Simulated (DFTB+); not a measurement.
Property calculation, with input and output: Si₂H₅SOF

- system: Si₂H₅SOF
- method: GFN1-xTB, R-SCC, dispersion built in, COSMO solvent cs2 (DFTB+ 25.1)

The geometry was optimised with GFN1-xTB.

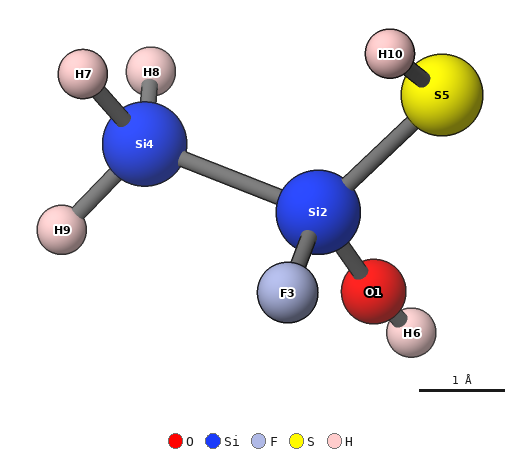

The structure (ball-and-stick view, seen at a tilt; atoms are numbered from 1 in the order of the input). Bond lengths as drawn: F–Si 1.63 Å, H–O 0.95 Å, H–S 1.32 Å, H–Si 1.47 Å, O–Si 1.61 Å, Si–Si 2.34 Å and S–Si 2.10 Å.

**The input (dftb_in.hsd)**
```
Geometry = GenFormat {
  <<< "mol.gen"
}
Hamiltonian = xTB {
  Method = "GFN1-xTB"
  Solvation = Cosmo {
    Solvent = fromName {
      "cs2"
    }
    RadiiScaling {
      O = 1.0
      Si = 1.0
      F = 1.0
      S = 1.0
      H = 1.0
    }
    AngularGrid = 194
    FreeEnergyShift [kcal/mol] = 0.0
    Solver = DomainDecomposition {
      MaxMoment = 10
      Accuracy = 1e-08
    }
  }
}
Analysis {
  PrintForces = Yes
  CM5 {}
  Localise = PipekMezey {}
}
Options {
  WriteResultsTag = Yes
}
InputVersion = 25.1
```

**File mol.gen**
```
10 C
O Si F S H
   1  1     -1.784346      0.229469      0.902312
   2  2     -0.208839     -0.045769      0.759959
   3  3      0.556275      1.011915      1.736239
   4  2      0.501361      0.507290     -1.395417
   5  4      0.139741     -1.999766      1.451842
   6  5     -2.728764      0.301348      0.981380
   7  5      1.939140      0.354738     -1.640072
   8  5     -0.100795     -0.296522     -2.464417
   9  5      0.231906      1.884473     -1.821662
  10  5      1.454322     -1.947167      1.489847
```

Launched with:
```bash
dftb+ > dftb.out
```

**What the program printed**
```
|  DFTB+ development version (commit: a23bfb2)

Reading input file 'dftb_in.hsd'
Parser version: 14

--------------------------------------------------------------------------------

Processed input in HSD format written to 'dftb_pin.hsd'

Starting initialization...
--------------------------------------------------------------------------------
OpenMP threads:              1
Chosen random seed:          573904647
Current stacksize:           unlimited
Mode:                        Static calculation
Self consistent charges:     Yes
SCC-tolerance:                 0.100000E-04
Max. scc iterations:                    100
Shell resolved Hubbard:      Yes
Spin polarisation:           No
Nr. of up electrons:            16.000000
Nr. of down electrons:          16.000000
Periodic boundaries:         No
Electronic solver:           Relatively robust
Mixer:                       Broyden mixer
Mixing parameter:                  0.200000
Nr. of chrg. vec. in memory:            100
Max. SCC-cycles:                        100
tblite library version:      0.3.0
-> parametrization:          GFN1-xTB
-> repulsion:                Yes
-> dispersion:               Yes
-> halogen bonding:          Yes
-> electrostatics:           Yes
   -> isotropic:             Yes
   -> anisotropic:           No
   -> third-order:           Yes
Electronic temperature:              0.950045E-03 H      0.258520E-01 eV
Initial charges:             Set automatically (system chrg:   0.000E+00)
Included shells:             O:  s, p
                            Si:  s, p, d
                             F:  s, p
                             S:  s, p, d
                             H:  s, s2
Solvation:                   conductor like screening model
Dielectric constant:           2.600000E+00
Free energy shift:             0.000000E+00 H      0.000000E+00 eV
Grid points:                   1.940000E+03 total           194 per atom
Solver:                      domain decomposition
SASA model:                  No
Solvated fields rescaled:    Yes
Extra options:
                             Mulliken analysis
                             Force calculation
Force type                   original

--------------------------------------------------------------------------------

***  Geometry step: 0

 iSCC Total electronic   Diff electronic      SCC error
    1   -0.20138078E+02    0.00000000E+00    0.12014960E+01
    2   -0.20215126E+02   -0.20138078E+02    0.85013079E+00
    3   -0.20197655E+02   -0.77048571E-01    0.64584512E+00
    4   -0.20255308E+02    0.17471288E-01    0.37876221E+00
    5   -0.20258857E+02   -0.57653381E-01    0.11060335E+00
    6   -0.20261696E+02   -0.35484845E-02    0.26109942E-01
    7   -0.20261924E+02   -0.28392960E-02    0.13264099E-01
    8   -0.20261975E+02   -0.22731550E-03    0.14060170E-02
    9   -0.20261975E+02   -0.51134893E-04    0.15792149E-02
   10   -0.20261975E+02    0.10683107E-06    0.59261686E-03
   11   -0.20261975E+02   -0.62558598E-06    0.34343158E-03
   12   -0.20261975E+02   -0.15215651E-07    0.16010239E-03
   13   -0.20261975E+02   -0.52554615E-07    0.32666099E-04
   14   -0.20261975E+02   -0.94037524E-08    0.65084650E-05

Total Energy:                      -20.1560752431 H         -548.4747 eV
Extrapolated to 0K:                -20.1560752431 H         -548.4747 eV
Total Mermin free energy:          -20.1560752431 H         -548.4747 eV
Force related energy:              -20.1560752431 H         -548.4747 eV

Original localisation 0.74132947E+01
 Pipek Mezey localisation
 Initial   7.4132946980115371
 Iter:1, tol:  0.10E+00
Current localisation     9.712531 change   0.229923629792E+01
 max(alpha) -0.14E+00
 Iter:2, tol:  0.10E+00
Current localisation     9.841611 change   0.129080456112E+00
 max(alpha)  0.67E+00
 Iter:3, tol:  0.10E+00
Current localisation     9.839733 change  -0.187809728625E-02
 max(alpha)  0.12E-02
 Iter:4, tol:  0.10E+00
Current localisation     9.840751 change   0.101753820317E-02
 max(alpha)  0.13E+00
 Iter:5, tol:  0.10E+00
Current localisation     9.841538 change   0.787038301311E-03
 max(alpha)  0.85E-03
 Iter:6, tol:  0.10E+00
Current localisation     9.842336 change   0.797934133315E-03
 max(alpha)  0.11E+00
 Iter:7, tol:  0.10E+00
Current localisation     9.842821 change   0.484897921618E-03
 max(alpha)  0.67E-03
 Iter:8, tol:  0.10E+00
Current localisation     9.843295 change   0.474695940774E-03
 max(alpha)  0.79E-01
 Iter:9, tol:  0.10E+00
Current localisation     9.843535 change   0.239729621372E-03
 max(alpha)  0.48E-03
 Iter:10, tol:  0.10E+00
Current localisation     9.843784 change   0.249296210628E-03
 max(alpha)  0.55E-01
 Iter:11, tol:  0.10E+00
Current localisation     9.843886 change   0.101232499516E-03
 max(alpha)  0.32E-03
 Iter:12, tol:  0.10E+00
Current localisation     9.844010 change   0.124774462451E-03
 max(alpha)  0.37E-01
 Iter:13, tol:  0.10E+00
Current localisation     9.844047 change   0.369100334598E-04
 max(alpha)  0.21E-03
 Iter:14, tol:  0.10E+00
Current localisation     9.844110 change   0.623653979819E-04
 max(alpha)  0.24E-01
 Iter:15, tol:  0.10E+00
Current localisation     9.844120 change   0.104113641850E-04
 max(alpha)  0.14E-03
 Iter:16, tol:  0.10E+00
Current localisation     9.844152 change   0.319302604552E-04
 max(alpha)  0.16E-01
 Iter:17, tol:  0.10E+00
Current localisation     9.844153 change   0.678037638480E-06
 max(alpha)  0.92E-04
 Iter:18, tol:  0.10E+00
Current localisation     9.844170 change   0.169581649576E-04
 max(alpha)  0.11E-01
 Iter:19, tol:  0.10E+00
Current localisation     9.844168 change  -0.224318020514E-05
 max(alpha)  0.60E-04
 Iter:20, tol:  0.10E+00
Current localisation     9.844177 change   0.938290253849E-05
 max(alpha)  0.70E-02
 Iter:21, tol:  0.10E+00
Current localisation     9.844174 change  -0.263679557477E-05
 max(alpha)  0.40E-04
 Iter:22, tol:  0.10E+00
Current localisation     9.844180 change   0.540049629016E-05
 max(alpha)  0.46E-02
 Iter:23, tol:  0.10E+00
Current localisation     9.844177 change  -0.223353056583E-05
 max(alpha)  0.26E-04
 Iter:24, tol:  0.10E+00
Current localisation     9.844181 change   0.321704244044E-05
 max(alpha)  0.30E-02
 Iter:25, tol:  0.10E+00
Current localisation     9.844179 change  -0.168292508107E-05
 max(alpha)  0.17E-04
 Iter:26, tol:  0.10E+00
Current localisation     9.844181 change   0.197020908743E-05
 max(alpha)  0.20E-02
 Iter:27, tol:  0.10E+00
Current localisation     9.844180 change  -0.119818007960E-05
 max(alpha)  0.11E-04
 Iter:28, tol:  0.10E+00
Current localisation     9.844181 change   0.123227616200E-05
 max(alpha)  0.13E-02
 Iter:29, tol:  0.10E+00
Current localisation     9.844180 change  -0.826821251465E-06
 max(alpha)  0.73E-05
 Iter:30, tol:  0.10E+00
Current localisation     9.844181 change   0.782610827699E-06
 max(alpha)  0.85E-03
 Iter:31, tol:  0.10E+00
Current localisation     9.844180 change  -0.560134724381E-06
 max(alpha)  0.48E-05
 Iter:32, tol:  0.10E+00
Current localisation     9.844181 change   0.502409591263E-06
 max(alpha)  0.56E-03
 Iter:33, tol:  0.10E+00
Current localisation     9.844180 change  -0.375192467317E-06
 max(alpha)  0.32E-05
 Iter:34, tol:  0.10E+00
Current localisation     9.844181 change   0.324926693551E-06
 max(alpha)  0.37E-03
 Iter:35, tol:  0.10E+00
Current localisation     9.844181 change  -0.249529218621E-06
 max(alpha)  0.21E-05
 Iter:36, tol:  0.10E+00
Current localisation     9.844181 change   0.211200593014E-06
 max(alpha)  0.24E-03
 Iter:37, tol:  0.10E+00
Current localisation     9.844181 change  -0.165200836122E-06
 max(alpha)  0.14E-05
 Iter:38, tol:  0.10E+00
Current localisation     9.844181 change   0.137739055717E-06
 max(alpha)  0.16E-03
 Iter:39, tol:  0.10E+00
Current localisation     9.844181 change  -0.109051397246E-06
 max(alpha)  0.89E-06
 Iter:40, tol:  0.10E+00
Current localisation     9.844181 change   0.900326124764E-07
 max(alpha)  0.10E-03
 Iter:41, tol:  0.10E+00
Current localisation     9.844181 change  -0.718464434613E-07
 max(alpha)  0.58E-06
 Iter:42, tol:  0.10E+00
Current localisation     9.844181 change   0.589379887117E-07
 max(alpha)  0.68E-04
 Iter:43, tol:  0.10E+00
Current localisation     9.844181 change  -0.472814321029E-07
 max(alpha)  0.38E-06
 Iter:44, tol:  0.10E+00
Current localisation     9.844181 change   0.386183920398E-07
 max(alpha)  0.45E-04
 Iter:45, tol:  0.10E+00
Current localisation     9.844181 change  -0.310888772503E-07
 max(alpha)  0.25E-06
 Iter:46, tol:  0.10E+00
Current localisation     9.844181 change   0.253302232522E-07
 max(alpha)  0.29E-04
 Iter:47, tol:  0.10E+00
Current localisation     9.844181 change  -0.204374686064E-07
 max(alpha)  0.17E-06
 Iter:48, tol:  0.10E+00
Current localisation     9.844181 change   0.166123470535E-07
 max(alpha)  0.19E-04
 Iter:49, tol:  0.10E+00
Current localisation     9.844181 change  -0.134320075063E-07
 max(alpha)  0.11E-06
 Iter:50, tol:  0.10E+00
Current localisation     9.844181 change   0.109266800052E-07
 max(alpha)  0.13E-04
 Iter:51, tol:  0.10E+00
Current localisation     9.844181 change  -0.884523565503E-08
 max(alpha)  0.71E-07
 Iter:52, tol:  0.10E+00
Current localisation     9.844181 change   0.715442283195E-08
 max(alpha)  0.83E-05
 Iter:53, tol:  0.10E+00
Current localisation     9.844181 change  -0.579890269137E-08
 max(alpha)  0.47E-07
 Iter:54, tol:  0.10E+00
Current localisation     9.844181 change   0.470257255358E-08
 max(alpha)  0.54E-05
 Iter:55, tol:  0.10E+00
Current localisation     9.844181 change  -0.377431952359E-08
 max(alpha)  0.30E-07
 Iter:56, tol:  0.10E+00
Current localisation     9.844181 change   0.310163805750E-08
 max(alpha)  0.36E-05
 Iter:57, tol:  0.10E+00
Current localisation     9.844181 change  -0.248915910106E-08
 max(alpha)  0.20E-07
 Iter:58, tol:  0.10E+00
Current localisation     9.844181 change   0.199309901916E-08
 max(alpha)  0.23E-05
 Iter:59, tol:  0.10E+00
Current localisation     9.844181 change  -0.164666857927E-08
 max(alpha)  0.13E-07
 Iter:60, tol:  0.10E+00
Current localisation     9.844181 change   0.136060052114E-08
 max(alpha)  0.15E-05
 Iter:61, tol:  0.10E+00
Current localisation     9.844181 change  -0.953646051016E-09
 max(alpha)  0.75E-08
 Iter:62, tol:  0.10E+00
Current localisation     9.844181 change   0.776795516799E-09
 max(alpha)  0.10E-05
 Iter:63, tol:  0.10E+00
Current localisation     9.844181 change  -0.805496114253E-09
 max(alpha)  0.75E-08
 Iter:64, tol:  0.10E+00
Current localisation     9.844181 change   0.504222441577E-09
 max(alpha)  0.66E-06
 Iter:65, tol:  0.10E+00
Current localisation     9.844181 change  -0.394422272620E-09
 Converged on rotation angle
 Final   9.8441806778346379
 Pipek Mezey localisation
 Initial   9.8441806778346379
 Iter:1, tol:  0.10E-01
Current localisation    11.047556 change   0.120337558346E+01
 max(alpha) -0.54E-02
 Iter:2, tol:  0.10E-01
Current localisation    11.087436 change   0.398798914532E-01
 max(alpha)  0.53E+00
 Iter:3, tol:  0.10E-01
Current localisation    11.087899 change   0.462731941989E-03
 max(alpha)  0.29E-01
 Iter:4, tol:  0.10E-01
Current localisation    11.087901 change   0.224825388173E-05
 max(alpha)  0.19E-01
 Iter:5, tol:  0.10E-01
Current localisation    11.087901 change   0.443019487761E-08
 max(alpha)  0.16E-03
 Iter:6, tol:  0.10E-01
Current localisation    11.087901 change   0.815951750610E-10
 max(alpha)  0.10E-04
 Iter:7, tol:  0.10E-01
Current localisation    11.087901 change   0.631850127775E-11
 max(alpha)  0.70E-06
 Iter:8, tol:  0.10E-01
Current localisation    11.087901 change   0.472510919280E-12
 max(alpha)  0.45E-07
 Iter:9, tol:  0.10E-01
Current localisation    11.087901 change  -0.355271367880E-14
 max(alpha)  0.12E-07
 Iter:10, tol:  0.10E-01
Current localisation    11.087901 change   0.000000000000E+00
 Converged on rotation angle
 Final   11.087901137457482
 Pipek Mezey localisation
 Initial   11.087901137457482
 Iter:1, tol:  0.10E-05
Current localisation    11.099884 change   0.119830307906E-01
 max(alpha)  0.13E-02
 Iter:2, tol:  0.10E-05
Current localisation    11.099887 change   0.272817548463E-05
 max(alpha)  0.18E-03
 Iter:3, tol:  0.10E-05
Current localisation    11.099887 change   0.985877868231E-08
 max(alpha)  0.77E-05
 Iter:4, tol:  0.10E-05
Current localisation    11.099887 change   0.359019480811E-10
 max(alpha)  0.60E-05
 Iter:5, tol:  0.10E-05
Current localisation    11.099887 change   0.213162820728E-12
 max(alpha)  0.62E-07
 Iter:6, tol:  0.10E-05
Current localisation    11.099887 change   0.532907051820E-14
 max(alpha)  0.30E-07
 Iter:7, tol:  0.10E-05
Current localisation    11.099887 change  -0.177635683940E-14
 Converged on rotation angle
 Final   11.099886906318508
 Pipek Mezey localisation
 Initial   11.099886906318508
 Iter:1, tol:  0.10E-11
Current localisation    11.099887 change   0.177635683940E-14
 max(alpha)  0.32E-07
 Iter:2, tol:  0.10E-11
Current localisation    11.099887 change   0.000000000000E+00
 max(alpha)  0.53E-08
 Iter:3, tol:  0.10E-11
Current localisation    11.099887 change  -0.177635683940E-14
 max(alpha)  0.53E-08
 Iter:4, tol:  0.10E-11
Current localisation    11.099887 change   0.000000000000E+00
 Converged on rotation angle
 Final   11.099886906318508
Final localisation   0.110998869063E+02
Cavity information written to dftbp.cosmo

--------------------------------------------------------------------------------
--------------------------------------------------------------------------------
SCC                                    +       0.46 ( 91.2%)       0.46 ( 91.2%)
Post-SCC processing                    +       0.02 (  3.2%)       0.02 (  3.2%)
Post-geometry optimisation             +       0.02 (  4.6%)       0.02 (  4.6%)
--------------------------------------------------------------------------------
Missing                                +       0.01 (  1.1%)       0.00 (  1.0%)
Total                                  =       0.50 (100.0%)       0.50 (100.0%)
--------------------------------------------------------------------------------
```

**File band.out**
```
 KPT            1  SPIN            1  KWEIGHT    1.0000000000000000
     1    -22.9493  2.00000
     2    -22.2768  2.00000
     3    -20.9815  2.00000
     4    -17.4995  2.00000
     5    -16.9567  2.00000
     6    -15.1364  2.00000
     7    -15.0084  2.00000
     8    -14.8004  2.00000
     9    -14.4457  2.00000
    10    -14.1693  2.00000
    11    -13.8118  2.00000
    12    -12.9226  2.00000
    13    -12.6102  2.00000
    14    -12.5939  2.00000
    15    -11.3486  2.00000
    16    -10.9579  2.00000
    17     -6.0144  0.00000
    18     -5.9360  0.00000
    19     -4.6055  0.00000
    20     -4.0610  0.00000
    21     -3.8167  0.00000
    22     -3.5337  0.00000
    23     -2.9917  0.00000
    24     -2.1143  0.00000
    25     -1.5893  0.00000
    26     -1.5539  0.00000
    27     -1.4471  0.00000
    28     -1.2137  0.00000
    29     -1.0444  0.00000
    30     -0.7548  0.00000
    31     -0.3326  0.00000
    32      1.9630  0.00000
    33      3.3622  0.00000
    34      3.7152  0.00000
    35      5.8306  0.00000
    36      9.1821  0.00000
    37     10.5355  0.00000
    38     11.9602  0.00000
    39     13.6096  0.00000
    40     16.8219  0.00000
    41     26.7737  0.00000
    42     34.7107  0.00000
    43     40.1804  0.00000
    44     41.2579  0.00000
    45     43.8042  0.00000
```

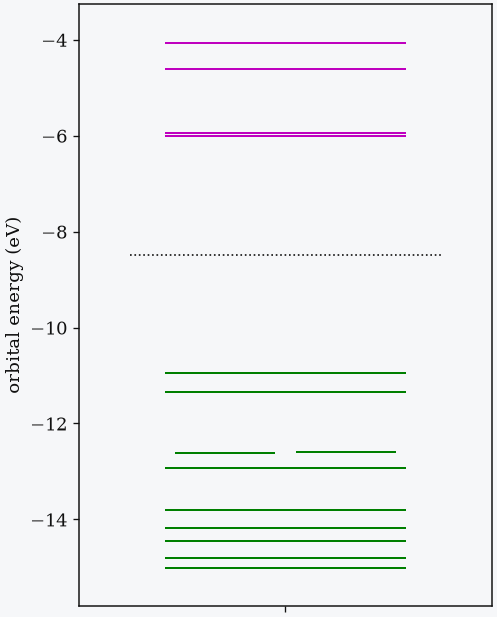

Orbital energies near the frontier; the dotted line parts filled from empty levels, and levels within 0.02 eV of each other stand side by side. Highest filled −10.96 eV, lowest empty −6.01 eV, 4.95 eV apart.

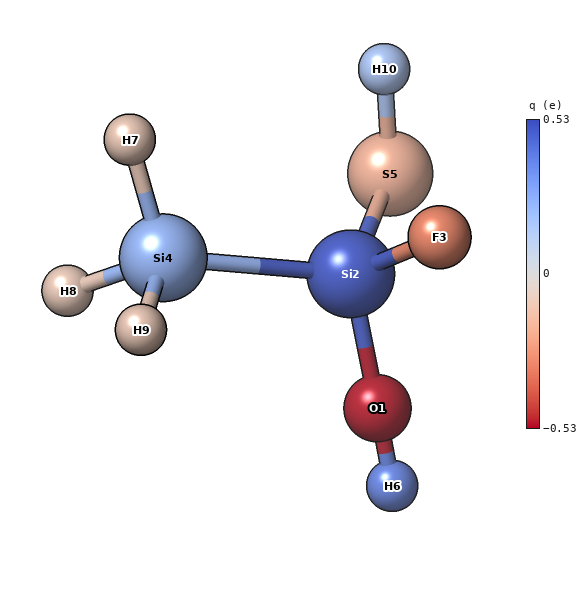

Mulliken charges, as the colour of each atom (ball-and-stick view, seen at a tilt; atoms are numbered from 1 in the order of the input). By element: O −0.51, Si +0.22 to +0.49, F −0.30, S −0.20 and H −0.09 to +0.40 e.

**Summary**

| quantity | value |
| --- | --- |
| outcome | converged |
| total energy | −20.156075 hartree |
| solvation energy | −0.011157 hartree |
| basis functions | 45 |
| largest force | 0.002 eV/Å |
| HOMO | −10.96 eV |
| LUMO | −6.01 eV |
| dipole moment | 2.74 D |
| hardware | 1 thread of Intel Xeon @ 2.50GHz (Skylake/Cascade Lake), 64 GiB of memory available, shared host |
| wall time | 0.54 s |
| peak memory | 0.068 GiB |
